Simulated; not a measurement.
# Al3Co: a trial structure relaxed

Where does Al3Co go from the start given, A15 type (Pm-3n, No. 223)?

Program: an electronic-structure code. Level of theory: DFT PBE, scalar-relativistic, plane waves, PAW. These are calculated values, not measurements.

## (1) The starting structure

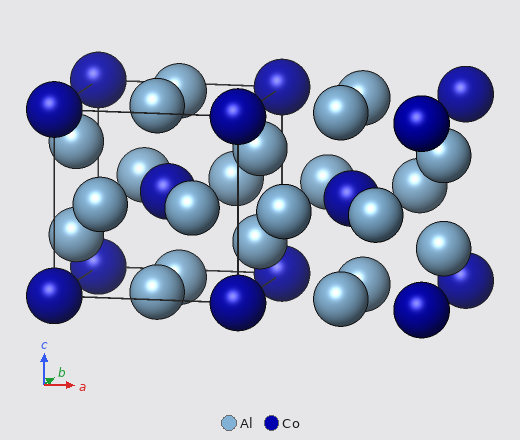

The starting structure, seen slightly off an axis (aluminium light blue, cobalt blue). 2×1×1 cells are drawn. Atoms on the faces are drawn again on the opposite ones.

Coordinates:

```cif
data_structure
_symmetry_space_group_name_H-M 'Pm-3n'
_symmetry_Int_Tables_number 223
_cell_length_a 4.8528
_cell_length_b 4.8528
_cell_length_c 4.8528
_cell_angle_alpha 90.000
_cell_angle_beta 90.000
_cell_angle_gamma 90.000
_cell_volume 114.28
loop_
_atom_site_label
_atom_site_type_symbol
_atom_site_symmetry_multiplicity
_atom_site_Wyckoff_symbol
_atom_site_fract_x
_atom_site_fract_y
_atom_site_fract_z
_atom_site_occupancy
Al1 Al 6 c 0.00000 0.50000 0.25000 1
Co1 Co 2 a 0.00000 0.00000 0.00000 1
```

## (2) A first look at the start

Input file input.yaml:

```yaml
crystal:
  lattice:
    - [4.8527748244, 0.0, 0.0]
    - [0.0, 4.8527748244, 0.0]
    - [0.0, 0.0, 4.8527748244]
  atoms:
    - { symbol: Al, position: [0.0, 0.5, 0.25] }
    - { symbol: Al, position: [0.0, 0.5, 0.75] }
    - { symbol: Al, position: [0.25, 0.0, 0.5] }
    - { symbol: Al, position: [0.75, 0.0, 0.5] }
    - { symbol: Al, position: [0.5, 0.75, 0.0] }
    - { symbol: Al, position: [0.5, 0.25, 0.0] }
    - { symbol: Co, position: [0.0, 0.0, 0.0], spin: 3.0 }
    - { symbol: Co, position: [0.5, 0.5, 0.5], spin: 3.0 }
basis:
  ecutwfc: 420
kpoints:
  mp_grid: { grid: [4, 4, 4] }
hamiltonian:
  xc: pbe
scf:
  occupations: { method: gaussian, width: 0.1 }
  lower_state_search: "off"
output:
  forces: true
  stress: true
  eigenvalues: true
  populations: true
magnetization:
  spin_polarized: true
```

Started as:

```sh
> dft run input.yaml --threads 1 --pin off --max-ram 2560MiB --backend cpu --events-out ev --progress --plain --runs-dir out
```

The program printed, cut to the lines that bear on the results:

```text
Warning: RAYON_NUM_THREADS=1 ignored (pool sized by the plan → 1); use --threads N
[...]
Pseudopotentials: kind: paw
Pseudopotential: Al, paw, valence charge 3, recommended cutoff 420 eV (normal), Al.paw
Pseudopotential: Co, paw, valence charge 17, recommended cutoff 420 eV (normal), Co.paw
Functional definition: PBE
[...]
Crystal: 8 atoms, lattice volume = 114.280 Å³
Basis set: ecut = 420 eV, 2205 PW (Γ), exchange–correlation on 72×72×72 points (8 copies of the dense FFT grid, shifted against one another)
Bands: 37, of which v1, the nominal top of the filled ones, is band 26 counted from 1 (25 counted from 0)
Symmetry: 48 space group operations
Space group: Pm-3n (ITA 223), of the structure as read, at distance tolerance 4.9e-5 Å
Magnetic group: BNS 223.104 (UNI 1606), of the structure as read, at distance tolerance 4.9e-5 Å
k-points: 10 of 64
[...]
Starting moments: Σ|m| = 6 μB on 2 of 8 sites
[...]
SCF iter   1: F=—  HF=-13479.166630 eV  |F-HF|=—  |Δ(HF+E_count)|=         —  Δρ=1.71e-1 (↑6.85e-2 ↓1.71e-1)  dr2=1.62e1  dr2_m=1.47e1  M=0.844 μB ∫|m|=2.660 μB  β_m=0.30  ethr=3.10e-3  ⟨swp⟩=8.3  Hψ=3610  notcnv=0
[...]
spin=Collinear: Kerker preconditioning applied to the charge; magnetization (m = ρ↑ − ρ↓) channel mixes plain (no charge-response kernel on spin).
[...]
spin-set hold released at iteration 3 (the charge has settled, or the pull on large starting moments outlasts its swing): the magnetisation degrees of freedom join the quasi-Newton model from the next iteration; the mixer history was flushed
[...]
WARN: the starting moments were not kept: the SCF closed with an absolute magnetisation of 9.3e-5 μB, where they sum to 6 μB in size (2 sites). That is at most 0.1 of that sum. Measured as dr2_m measures the in/out step, that magnetisation stands 6.9e-9 eV from none, at or under the [...]
SCF converged after 18 iterations
Magnetization: -0.0001 μB (26.0000 up, 26.0000 down)
Absolute magnetization: 0.0001 μB (∫|ρ↑−ρ↓|, with the PAW one-centre terms)
Spin contamination: 0.0000 ħ² per cell (⟨S²⟩ above its minimum at these occupations)
[...]
Free energy (F): -13479.351299 eV
[...]
E sigma→0 (E₀):  -13479.342950 eV
Entropy (-TS):   -0.016696 eV (-2.087 meV/atom)
Fermi energy:    10.358131 eV
[...]
--- Forces (eV/Å), atoms counted from 1 ---
  atom   1  Al     0.00000000    -0.00000000     0.00000000
  atom   2  Al     0.00000000     0.00000000     0.00000000
  atom   3  Al    -0.00000000     0.00000000     0.00000000
  atom   4  Al    -0.00000000    -0.00000000     0.00000000
  atom   5  Al    -0.00000000     0.00000000     0.00000000
  atom   6  Al     0.00000000    -0.00000000     0.00000000
  atom   7  Co     0.00000000    -0.00000000     0.00000000
  atom   8  Co     0.00000000    -0.00000000     0.00000000
[...]
--- Stress (GPa, compression-positive) ---
       -3.694025       0.000000      -0.000000
       -0.000000      -3.694025       0.000000
       -0.000000       0.000000      -3.694025
  P = ⅓ Tr σ = -3.6940 GPa (-36.940 kbar)
--- Band table (eV; the first three rows and the last of 20) ---
[...]
--- Löwdin populations: 8 sites ---
  site symbol       q [e]    m [muB]
     0     Al      3.0771     0.0000
     1     Al      3.0771     0.0000
     2     Al      3.0771     0.0000
     3     Al      3.0771     0.0000
     4     Al      3.0771     0.0000
     5     Al      3.0771     0.0000
     6     Co     16.5454    -0.0000
     7     Co     16.5454    -0.0000
  spilling = 0.008584 (of n_electrons = 52.000000)
```

It took 11 s on 1 thread of an Arm CPU, shared host; peak memory 0.4 GiB.

Site by site:

| atom | Löwdin electrons |
| --- | --- |
| Al1 | 3.08 |
| Al2 | 3.08 |
| Al3 | 3.08 |
| Al4 | 3.08 |
| Al5 | 3.08 |
| Al6 | 3.08 |
| Co7 | 16.55 |
| Co8 | 16.55 |

The Löwdin counts miss 0.45 of the 52 electrons, which the atomic orbitals do not span, so they are no charges.

The probe gives pressure -3.7 GPa, largest force 0.00 eV/Å, gap on this mesh none (metal). The gap decides the next run's mesh: 8×8×8 points.

[end of part 1 of 2]
